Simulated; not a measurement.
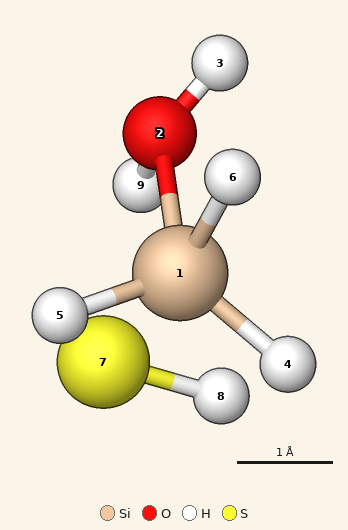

Fig. 1: The input geometry (ball-and-stick view, seen at an oblique angle; atoms are numbered from 1 in the order of the input). Bond lengths as drawn: H–O 0.97 to 1.05 Å, H–S 1.35 Å, H–Si 1.48 to 1.52 Å and O–Si 1.90 Å.

Molecular dynamics of SiH6SO (part 1 of 5)

The run: molecular dynamics of SiH6SO. Method and program: RKS B3LYP/def2-SVP.

It belongs to a series of runs on one base structure; here: dynamics from the highest image of the converged band. Figures and captions count atoms from 1; the log counts them from 0 in places.

### The input
```yaml
crystal:
  periodic: [false, false, false]
  atoms:
    - { symbol: Si, position_ang: [0.050184, -0.119752, 0.023168] }
    - { symbol: O, position_ang: [-0.612471, -0.623089, 1.733422] }
    - { symbol: H, position_ang: [-1.515322, -0.964426, 1.857752] }
    - { symbol: H, position_ang: [0.251136, -1.082894, -1.09461] }
    - { symbol: H, position_ang: [0.849338, 1.128185, 0.03568] }
    - { symbol: H, position_ang: [-1.356789, 0.364267, -0.268754] }
    - { symbol: S, position_ang: [1.949858, -1.336839, 1.265419] }
    - { symbol: H, position_ang: [1.725971, -2.522223, 0.650776] }
    - { symbol: H, position_ang: [0.205797, -1.199331, 2.051447] }
basis:
  gaussian: { orbitals: def2-SVP }
hamiltonian:
  xc: b3lyp
md:
  timestep: 0.5
  n_steps: 162
  ensemble: nve
  temperature: 100.0
  initial_velocities: maxwell_boltzmann
  seed: 2484
```

Machine: 1 thread of Arm Neoverse V1, 24 GiB of memory available, shared host.

Launched with:
```bash
dft run input.yaml --threads 1 --pin off --max-ram 2048MiB --backend cpu --events-out ev --progress --plain --runs-dir out
```

### What the program printed
```
Engine: dft, aarch64-unknown-linux-gnu
Functional definition: B3LYP
  parameter a0 = 0.2
  parameter ax = 0.72
  parameter ac = 0.81
  exchange = (1 - a0 - ax)*slater_x + ax*b88_x + a0*exact_x
  correlation = (1 - ac)*vwn_rpa_c + ac*lyp_c
817 factors; integrals over basis functions are off by at most 3.1e-4 eV
mean field evaluation 1: about -20847.8300 eV, gradient 4.0e1 eV
mean field evaluation 2: about -20844.7821 eV, gradient 5.9e1 eV
mean field evaluation 4: about -20850.8032 eV, gradient 2.1e0 eV
mean field evaluation 8: about -20850.8166 eV, gradient 7.8e-2 eV
mean field -20850.81664630 eV, -766.2533785605 hartree, gradient 3.0e-5 eV, S^2 0.000000; 0 other end points of the search recorded, 0 dependent functions left out
the calculation of the forces begins
reference -20850.81687665 eV, -766.2533870256 hartree; 22, 22 occupied and 58, 58 virtual orbitals, 817 factors
md step     0: t =     0.00 fs  T =   100.0 K  F+E_penalty+E_count = -20850.81664630 eV  E_kin = 0.090482 eV  conserved = -20850.72616430 eV  (24 SCF iters)
these checks for a lower state are left out or cut short: starts, cluster_reference, orbital_swaps, neighbouring_geometries, increment
817 factors; integrals over basis functions are off by at most 3.0e-4 eV
mean field evaluation 16: about -20850.8156 eV, gradient 5.3e-1 eV
mean field -20850.81552081 eV, -766.2533371995 hartree, gradient 6.4e-5 eV, S^2 0.000000; 0 other end points of the search recorded, 0 dependent functions left out
the calculation of the forces begins
reference -20850.81575114 eV, -766.2533456638 hartree; 22, 22 occupied and 58, 58 virtual orbitals, 817 factors
md step     1: t =     0.50 fs  T =    98.8 K  F+E_penalty+E_count = -20850.81552081 eV  E_kin = 0.089367 eV  conserved = -20850.72615374 eV  (24 SCF iters)
[... from here on the SCF iterations and repeated set-up lines of each step are left out, up to the last step ...]
md step     2: t =     1.00 fs  T =    95.1 K  F+E_penalty+E_count = -20850.81221120 eV  E_kin = 0.086092 eV  conserved = -20850.72611940 eV  (24 SCF iters)
md step     3: t =     1.50 fs  T =    89.7 K  F+E_penalty+E_count = -20850.80726635 eV  E_kin = 0.081196 eV  conserved = -20850.72606992 eV  (24 SCF iters)
md step     4: t =     2.00 fs  T =    83.4 K  F+E_penalty+E_count = -20850.80147294 eV  E_kin = 0.075456 eV  conserved = -20850.72601712 eV  (22 SCF iters)
md step     5: t =     2.50 fs  T =    77.0 K  F+E_penalty+E_count = -20850.79566914 eV  E_kin = 0.069696 eV  conserved = -20850.72597269 eV  (22 SCF iters)
md step     6: t =     3.00 fs  T =    71.4 K  F+E_penalty+E_count = -20850.79056105 eV  E_kin = 0.064616 eV  conserved = -20850.72594509 eV  (22 SCF iters)
md step     7: t =     3.50 fs  T =    67.0 K  F+E_penalty+E_count = -20850.78659001 eV  E_kin = 0.060652 eV  conserved = -20850.72593760 eV  (22 SCF iters)
md step     8: t =     4.00 fs  T =    64.0 K  F+E_penalty+E_count = -20850.78387783 eV  E_kin = 0.057929 eV  conserved = -20850.72594863 eV  (22 SCF iters)
md step     9: t =     4.50 fs  T =    62.2 K  F+E_penalty+E_count = -20850.78225031 eV  E_kin = 0.056277 eV  conserved = -20850.72597315 eV  (22 SCF iters)
md step    10: t =     5.00 fs  T =    61.1 K  F+E_penalty+E_count = -20850.78131821 eV  E_kin = 0.055315 eV  conserved = -20850.72600344 eV  (22 SCF iters)
md step    11: t =     5.50 fs  T =    60.3 K  F+E_penalty+E_count = -20850.78059168 eV  E_kin = 0.054558 eV  conserved = -20850.72603327 eV  (22 SCF iters)
md step    12: t =     6.00 fs  T =    59.2 K  F+E_penalty+E_count = -20850.77959320 eV  E_kin = 0.053537 eV  conserved = -20850.72605633 eV  (22 SCF iters)
md step    13: t =     6.50 fs  T =    57.3 K  F+E_penalty+E_count = -20850.77795786 eV  E_kin = 0.051891 eV  conserved = -20850.72606720 eV  (22 SCF iters)
md step    14: t =     7.00 fs  T =    54.6 K  F+E_penalty+E_count = -20850.77550861 eV  E_kin = 0.049445 eV  conserved = -20850.72606380 eV  (22 SCF iters)
md step    15: t =     7.50 fs  T =    51.1 K  F+E_penalty+E_count = -20850.77229408 eV  E_kin = 0.046248 eV  conserved = -20850.72604616 eV  (22 SCF iters)
md step    16: t =     8.00 fs  T =    47.1 K  F+E_penalty+E_count = -20850.76858909 eV  E_kin = 0.042572 eV  conserved = -20850.72601708 eV  (22 SCF iters)
md step    17: t =     8.50 fs  T =    43.0 K  F+E_penalty+E_count = -20850.76485182 eV  E_kin = 0.038870 eV  conserved = -20850.72598159 eV  (22 SCF iters)
md step    18: t =     9.00 fs  T =    39.4 K  F+E_penalty+E_count = -20850.76164147 eV  E_kin = 0.035695 eV  conserved = -20850.72594683 eV  (22 SCF iters)
md step    19: t =     9.50 fs  T =    37.1 K  F+E_penalty+E_count = -20850.75950516 eV  E_kin = 0.033585 eV  conserved = -20850.72592060 eV  (22 SCF iters)
md step    20: t =    10.00 fs  T =    36.4 K  F+E_penalty+E_count = -20850.75885617 eV  E_kin = 0.032947 eV  conserved = -20850.72590936 eV  (22 SCF iters)
md step    21: t =    10.50 fs  T =    37.5 K  F+E_penalty+E_count = -20850.75987182 eV  E_kin = 0.033955 eV  conserved = -20850.72591644 eV  (25 SCF iters)
md step    22: t =    11.00 fs  T =    40.3 K  F+E_penalty+E_count = -20850.76243991 eV  E_kin = 0.036499 eV  conserved = -20850.72594112 eV  (22 SCF iters)
md step    23: t =    11.50 fs  T =    44.4 K  F+E_penalty+E_count = -20850.76617140 eV  E_kin = 0.040193 eV  conserved = -20850.72597793 eV  (22 SCF iters)
md step    24: t =    12.00 fs  T =    49.1 K  F+E_penalty+E_count = -20850.77048352 eV  E_kin = 0.044465 eV  conserved = -20850.72601873 eV  (22 SCF iters)
md step    25: t =    12.50 fs  T =    53.8 K  F+E_penalty+E_count = -20850.77473080 eV  E_kin = 0.048677 eV  conserved = -20850.72605390 eV  (22 SCF iters)
md step    26: t =    13.00 fs  T =    57.8 K  F+E_penalty+E_count = -20850.77835312 eV  E_kin = 0.052277 eV  conserved = -20850.72607611 eV  (22 SCF iters)
md step    27: t =    13.50 fs  T =    60.7 K  F+E_penalty+E_count = -20850.78099501 eV  E_kin = 0.054914 eV  conserved = -20850.72608118 eV  (22 SCF iters)
md step    28: t =    14.00 fs  T =    62.4 K  F+E_penalty+E_count = -20850.78256800 eV  E_kin = 0.056498 eV  conserved = -20850.72607022 eV  (22 SCF iters)
md step    29: t =    14.50 fs  T =    63.2 K  F+E_penalty+E_count = -20850.78323668 eV  E_kin = 0.057188 eV  conserved = -20850.72604840 eV  (22 SCF iters)
md step    30: t =    15.00 fs  T =    63.3 K  F+E_penalty+E_count = -20850.78333806 eV  E_kin = 0.057315 eV  conserved = -20850.72602337 eV  (22 SCF iters)
md step    31: t =    15.50 fs  T =    63.3 K  F+E_penalty+E_count = -20850.78325985 eV  E_kin = 0.057257 eV  conserved = -20850.72600325 eV  (22 SCF iters)
md step    32: t =    16.00 fs  T =    63.3 K  F+E_penalty+E_count = -20850.78331379 eV  E_kin = 0.057320 eV  conserved = -20850.72599406 eV  (22 SCF iters)
md step    33: t =    16.50 fs  T =    63.7 K  F+E_penalty+E_count = -20850.78364243 eV  E_kin = 0.057645 eV  conserved = -20850.72599791 eV  (21 SCF iters)
md step    34: t =    17.00 fs  T =    64.3 K  F+E_penalty+E_count = -20850.78418583 eV  E_kin = 0.058173 eV  conserved = -20850.72601264 eV  (22 SCF iters)
md step    35: t =    17.50 fs  T =    64.9 K  F+E_penalty+E_count = -20850.78471545 eV  E_kin = 0.058683 eV  conserved = -20850.72603266 eV  (22 SCF iters)
md step    36: t =    18.00 fs  T =    65.1 K  F+E_penalty+E_count = -20850.78491977 eV  E_kin = 0.058869 eV  conserved = -20850.72605065 eV  (24 SCF iters)
md step    37: t =    18.50 fs  T =    64.6 K  F+E_penalty+E_count = -20850.78451327 eV  E_kin = 0.058451 eV  conserved = -20850.72606210 eV  (24 SCF iters)
md step    38: t =    19.00 fs  T =    63.3 K  F+E_penalty+E_count = -20850.78332321 eV  E_kin = 0.057261 eV  conserved = -20850.72606243 eV  (24 SCF iters)
md step    39: t =    19.50 fs  T =    61.1 K  F+E_penalty+E_count = -20850.78134366 eV  E_kin = 0.055292 eV  conserved = -20850.72605203 eV  (24 SCF iters)
md step    40: t =    20.00 fs  T =    58.2 K  F+E_penalty+E_count = -20850.77873265 eV  E_kin = 0.052699 eV  conserved = -20850.72603371 eV  (24 SCF iters)
md step    41: t =    20.50 fs  T =    55.0 K  F+E_penalty+E_count = -20850.77576934 eV  E_kin = 0.049758 eV  conserved = -20850.72601143 eV  (24 SCF iters)
md step    42: t =    21.00 fs  T =    51.7 K  F+E_penalty+E_count = -20850.77278886 eV  E_kin = 0.046798 eV  conserved = -20850.72599048 eV  (24 SCF iters)
md step    43: t =    21.50 fs  T =    48.8 K  F+E_penalty+E_count = -20850.77010926 eV  E_kin = 0.044135 eV  conserved = -20850.72597447 eV  (24 SCF iters)
md step    44: t =    22.00 fs  T =    46.4 K  F+E_penalty+E_count = -20850.76797255 eV  E_kin = 0.042006 eV  conserved = -20850.72596637 eV  (25 SCF iters)
md step    45: t =    22.50 fs  T =    44.8 K  F+E_penalty+E_count = -20850.76650389 eV  E_kin = 0.040538 eV  conserved = -20850.72596595 eV  (22 SCF iters)
md step    46: t =    23.00 fs  T =    43.9 K  F+E_penalty+E_count = -20850.76570451 eV  E_kin = 0.039732 eV  conserved = -20850.72597225 eV  (22 SCF iters)
md step    47: t =    23.50 fs  T =    43.6 K  F+E_penalty+E_count = -20850.76547142 eV  E_kin = 0.039489 eV  conserved = -20850.72598220 eV  (22 SCF iters)
md step    48: t =    24.00 fs  T =    43.8 K  F+E_penalty+E_count = -20850.76564502 eV  E_kin = 0.039653 eV  conserved = -20850.72599175 eV  (22 SCF iters)
md step    49: t =    24.50 fs  T =    44.3 K  F+E_penalty+E_count = -20850.76606949 eV  E_kin = 0.040072 eV  conserved = -20850.72599756 eV  (22 SCF iters)
md step    50: t =    25.00 fs  T =    44.9 K  F+E_penalty+E_count = -20850.76664830 eV  E_kin = 0.040651 eV  conserved = -20850.72599700 eV  (22 SCF iters)
md step    51: t =    25.50 fs  T =    45.7 K  F+E_penalty+E_count = -20850.76738402 eV  E_kin = 0.041395 eV  conserved = -20850.72598924 eV  (22 SCF iters)
md step    52: t =    26.00 fs  T =    46.9 K  F+E_penalty+E_count = -20850.76839266 eV  E_kin = 0.042418 eV  conserved = -20850.72597509 eV  (22 SCF iters)
md step    53: t =    26.50 fs  T =    48.6 K  F+E_penalty+E_count = -20850.76989164 eV  E_kin = 0.043935 eV  conserved = -20850.72595682 eV  (22 SCF iters)
md step    54: t =    27.00 fs  T =    51.1 K  F+E_penalty+E_count = -20850.77216325 eV  E_kin = 0.046225 eV  conserved = -20850.72593822 eV  (22 SCF iters)
md step    55: t =    27.50 fs  T =    54.8 K  F+E_penalty+E_count = -20850.77549665 eV  E_kin = 0.049573 eV  conserved = -20850.72592369 eV  (22 SCF iters)
md step    56: t =    28.00 fs  T =    59.9 K  F+E_penalty+E_count = -20850.78011752 eV  E_kin = 0.054200 eV  conserved = -20850.72591738 eV  (22 SCF iters)
md step    57: t =    28.50 fs  T =    66.5 K  F+E_penalty+E_count = -20850.78612067 eV  E_kin = 0.060199 eV  conserved = -20850.72592214 eV  (22 SCF iters)
md step    58: t =    29.00 fs  T =    74.6 K  F+E_penalty+E_count = -20850.79342569 eV  E_kin = 0.067488 eV  conserved = -20850.72593801 eV  (24 SCF iters)
md step    59: t =    29.50 fs  T =    83.8 K  F+E_penalty+E_count = -20850.80177790 eV  E_kin = 0.075816 eV  conserved = -20850.72596145 eV  (24 SCF iters)
md step    60: t =    30.00 fs  T =    93.7 K  F+E_penalty+E_count = -20850.81080482 eV  E_kin = 0.084819 eV  conserved = -20850.72598582 eV  (24 SCF iters)
md step    61: t =    30.50 fs  T =   104.0 K  F+E_penalty+E_count = -20850.82012067 eV  E_kin = 0.094117 eV  conserved = -20850.72600326 eV  (24 SCF iters)
md step    62: t =    31.00 fs  T =   114.3 K  F+E_penalty+E_count = -20850.82945249 eV  E_kin = 0.103446 eV  conserved = -20850.72600642 eV  (23 SCF iters)
md step    63: t =    31.50 fs  T =   124.6 K  F+E_penalty+E_count = -20850.83875450 eV  E_kin = 0.112764 eV  conserved = -20850.72599083 eV  (23 SCF iters)
md step    64: t =    32.00 fs  T =   135.2 K  F+E_penalty+E_count = -20850.84827830 eV  E_kin = 0.122322 eV  conserved = -20850.72595611 eV  (23 SCF iters)
md step    65: t =    32.50 fs  T =   146.6 K  F+E_penalty+E_count = -20850.85857955 eV  E_kin = 0.132674 eV  conserved = -20850.72590565 eV  (23 SCF iters)
md step    66: t =    33.00 fs  T =   159.8 K  F+E_penalty+E_count = -20850.87046073 eV  E_kin = 0.144614 eV  conserved = -20850.72584681 eV  (23 SCF iters)
md step    67: t =    33.50 fs  T =   175.8 K  F+E_penalty+E_count = -20850.88485876 eV  E_kin = 0.159071 eV  conserved = -20850.72578804 eV  (25 SCF iters)
md step    68: t =    34.00 fs  T =   195.6 K  F+E_penalty+E_count = -20850.90270797 eV  E_kin = 0.176968 eV  conserved = -20850.72573964 eV  (23 SCF iters)
md step    69: t =    34.50 fs  T =   220.0 K  F+E_penalty+E_count = -20850.92479747 eV  E_kin = 0.199088 eV  conserved = -20850.72570949 eV  (23 SCF iters)
md step    70: t =    35.00 fs  T =   249.7 K  F+E_penalty+E_count = -20850.95165465 eV  E_kin = 0.225950 eV  conserved = -20850.72570493 eV  (23 SCF iters)
md step    71: t =    35.50 fs  T =   284.8 K  F+E_penalty+E_count = -20850.98344939 eV  E_kin = 0.257717 eV  conserved = -20850.72573251 eV  (23 SCF iters)
md step    72: t =    36.00 fs  T =   325.0 K  F+E_penalty+E_count = -20851.01990456 eV  E_kin = 0.294102 eV  conserved = -20850.72580237 eV  (23 SCF iters)
md step    73: t =    36.50 fs  T =   369.4 K  F+E_penalty+E_count = -20851.06017104 eV  E_kin = 0.334242 eV  conserved = -20850.72592874 eV  (23 SCF iters)
md step    74: t =    37.00 fs  T =   416.1 K  F+E_penalty+E_count = -20851.10265002 eV  E_kin = 0.376523 eV  conserved = -20850.72612714 eV  (23 SCF iters)
md step    75: t =    37.50 fs  T =   462.4 K  F+E_penalty+E_count = -20851.14480106 eV  E_kin = 0.418395 eV  conserved = -20850.72640613 eV  (23 SCF iters)
md step    76: t =    38.00 fs  T =   504.3 K  F+E_penalty+E_count = -20851.18307178 eV  E_kin = 0.456323 eV  conserved = -20850.72674884 eV  (23 SCF iters)
md step    77: t =    38.50 fs  T =   537.3 K  F+E_penalty+E_count = -20851.21320794 eV  E_kin = 0.486117 eV  conserved = -20850.72709107 eV  (23 SCF iters)
md step    78: t =    39.00 fs  T =   556.9 K  F+E_penalty+E_count = -20851.23124619 eV  E_kin = 0.503936 eV  conserved = -20850.72731051 eV  (23 SCF iters)
md step    79: t =    39.50 fs  T =   561.5 K  F+E_penalty+E_count = -20851.23531374 eV  E_kin = 0.508064 eV  conserved = -20850.72725024 eV  (23 SCF iters)
md step    80: t =    40.00 fs  T =   553.7 K  F+E_penalty+E_count = -20851.22781781 eV  E_kin = 0.501012 eV  conserved = -20850.72680563 eV  (23 SCF iters)
md step    81: t =    40.50 fs  T =   542.3 K  F+E_penalty+E_count = -20851.21673136 eV  E_kin = 0.490680 eV  conserved = -20850.72605091 eV  (23 SCF iters)
md step    82: t =    41.00 fs  T =   540.3 K  F+E_penalty+E_count = -20851.21420344 eV  E_kin = 0.488902 eV  conserved = -20850.72530137 eV  (22 SCF iters)
md step    83: t =    41.50 fs  T =   560.1 K  F+E_penalty+E_count = -20851.23177719 eV  E_kin = 0.506796 eV  conserved = -20850.72498111 eV  (23 SCF iters)
md step    84: t =    42.00 fs  T =   606.6 K  F+E_penalty+E_count = -20851.27423667 eV  E_kin = 0.548908 eV  conserved = -20850.72532882 eV  (23 SCF iters)
md step    85: t =    42.50 fs  T =   674.2 K  F+E_penalty+E_count = -20851.33623761 eV  E_kin = 0.610037 eV  conserved = -20850.72620013 eV  (23 SCF iters)
md step    86: t =    43.00 fs  T =   748.5 K  F+E_penalty+E_count = -20851.40444667 eV  E_kin = 0.677270 eV  conserved = -20850.72717687 eV  (24 SCF iters)
md step    87: t =    43.50 fs  T =   813.2 K  F+E_penalty+E_count = -20851.46366848 eV  E_kin = 0.735804 eV  conserved = -20850.72786490 eV  (24 SCF iters)
md step    88: t =    44.00 fs  T =   856.2 K  F+E_penalty+E_count = -20851.50277733 eV  E_kin = 0.774682 eV  conserved = -20850.72809499 eV  (23 SCF iters)
md step    89: t =    44.50 fs  T =   872.6 K  F+E_penalty+E_count = -20851.51748348 eV  E_kin = 0.789567 eV  conserved = -20850.72791694 eV  (25 SCF iters)
md step    90: t =    45.00 fs  T =   864.6 K  F+E_penalty+E_count = -20851.50983180 eV  E_kin = 0.782346 eV  conserved = -20850.72748581 eV  (23 SCF iters)
md step    91: t =    45.50 fs  T =   838.9 K  F+E_penalty+E_count = -20851.48599112 eV  E_kin = 0.759030 eV  conserved = -20850.72696092 eV  (23 SCF iters)
md step    92: t =    46.00 fs  T =   803.9 K  F+E_penalty+E_count = -20851.45384767 eV  E_kin = 0.727390 eV  conserved = -20850.72645747 eV  (23 SCF iters)
md step    93: t =    46.50 fs  T =   768.3 K  F+E_penalty+E_count = -20851.42117397 eV  E_kin = 0.695132 eV  conserved = -20850.72604224 eV  (23 SCF iters)
md step    94: t =    47.00 fs  T =   739.1 K  F+E_penalty+E_count = -20851.39451394 eV  E_kin = 0.668769 eV  conserved = -20850.72574450 eV  (23 SCF iters)
md step    95: t =    47.50 fs  T =   721.8 K  F+E_penalty+E_count = -20851.37864448 eV  E_kin = 0.653073 eV  conserved = -20850.72557122 eV  (23 SCF iters)
md step    96: t =    48.00 fs  T =   719.3 K  F+E_penalty+E_count = -20851.37640054 eV  E_kin = 0.650881 eV  conserved = -20850.72551958 eV  (23 SCF iters)
md step    97: t =    48.50 fs  T =   732.8 K  F+E_penalty+E_count = -20851.38867709 eV  E_kin = 0.663092 eV  conserved = -20850.72558482 eV  (23 SCF iters)
md step    98: t =    49.00 fs  T =   761.2 K  F+E_penalty+E_count = -20851.41448070 eV  E_kin = 0.688715 eV  conserved = -20850.72576569 eV  (23 SCF iters)
md step    99: t =    49.50 fs  T =   801.2 K  F+E_penalty+E_count = -20851.45096407 eV  E_kin = 0.724903 eV  conserved = -20850.72606144 eV  (23 SCF iters)
md step   100: t =    50.00 fs  T =   847.7 K  F+E_penalty+E_count = -20851.49347487 eV  E_kin = 0.767010 eV  conserved = -20850.72646451 eV  (23 SCF iters)
md step   101: t =    50.50 fs  T =   893.9 K  F+E_penalty+E_count = -20851.53574175 eV  E_kin = 0.808797 eV  conserved = -20850.72694507 eV  (23 SCF iters)
md step   102: t =    51.00 fs  T =   931.7 K  F+E_penalty+E_count = -20851.57042954 eV  E_kin = 0.843001 eV  conserved = -20850.72742826 eV  (23 SCF iters)
md step   103: t =    51.50 fs  T =   953.3 K  F+E_penalty+E_count = -20851.59037585 eV  E_kin = 0.862596 eV  conserved = -20850.72778026 eV  (23 SCF iters)
md step   104: t =    52.00 fs  T =   953.6 K  F+E_penalty+E_count = -20851.59068668 eV  E_kin = 0.862865 eV  conserved = -20850.72782130 eV  (23 SCF iters)
```

The B3LYP/def2-SVP dynamics run behind this (9 atoms in its input) needed 6.7 min of wall time on one thread of Arm Neoverse V1. The machine was shared with other jobs. The program was a development build.
